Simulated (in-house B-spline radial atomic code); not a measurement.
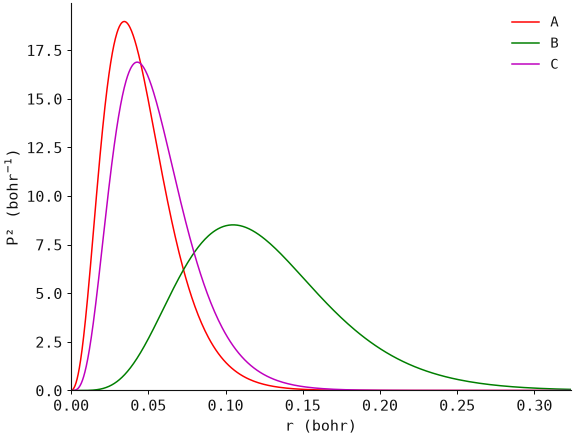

The neptunium ion Np⁷⁰⁺; electrons: [He] 2s2 2p5 3s1 3p6 3d7 (2p1/2: 2, 2p3/2: 3, 3d3/2: 2.8, 3d5/2: 4.2). Method: Dirac-Hartree-Fock, average of configuration, Fermi nucleus, basis-set limit; computed with an in-house B-spline radial code.

The plot shows the radial probability densities P² (large components) of 2p3/2, 2p1/2 and 3d3/2.

> Which curve belongs to which orbital?

A is 2p1/2; B is 3d3/2; C is 2p3/2. 2p1/2: outer maximum at 0.0338 bohr, ⟨r⟩ = 0.0446 bohr, 0 nodes, eigenvalue −27.26 keV; 2p3/2: outer maximum at 0.0428 bohr, ⟨r⟩ = 0.0549 bohr, 0 nodes, eigenvalue −23.14 keV; 3d3/2: outer maximum at 0.104 bohr, ⟨r⟩ = 0.124 bohr, 0 nodes, eigenvalue −8755 eV.

Run time: the calculation behind this took 0.25 s (wall time) on one thread (processor not recorded).
